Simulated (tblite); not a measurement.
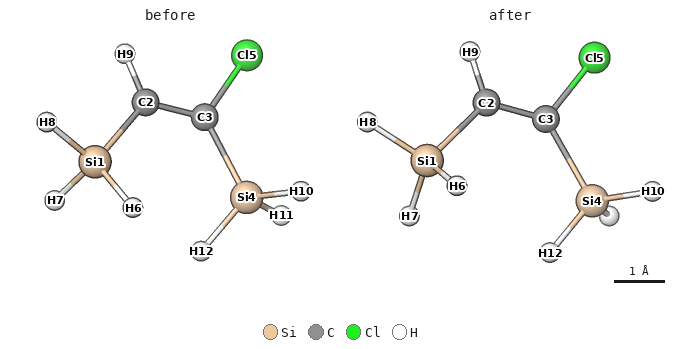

The structure of C₂H₇ClSi₂ before (left) and after (right) a relaxation, at one scale.

A ball-and-stick model, seen at a tilt.

The calculation used GFN2-xTB geometry optimisation, gas phase in tblite. 

### What changed between the two?

The largest move after the best rigid fit is that of H6, 0.70 Å. By element the largest moves are H 0.70 Å, Cl 0.29 Å, Si 0.22 Å, C 0.11 Å. Near-neighbour distances that change, for instance: Si1–Si4 3.336 → 3.669 Å, C3–Si4 1.841 → 1.891 Å, Si1–C2 1.841 → 1.882 Å, Si4–H11 1.496 → 1.463 Å. Bond angles that change, for instance: Si4–C3–Cl5 118.3° → 109.7°, C2–C3–Si4 124.3° → 131.3°, H10–Si4–H11 103.9° → 110.6°. Among other motions, groups turn about Si1–C2 by about 30°. After 88 geometry steps the energy has fallen by 5.51 kcal/mol.

The GFN2-xTB geometry optimisation behind this (12 atoms in its input) needed 0.56 s of wall time on one thread of Arm Neoverse V1, with a peak memory of 0.18 GiB. The host was shared with other jobs.
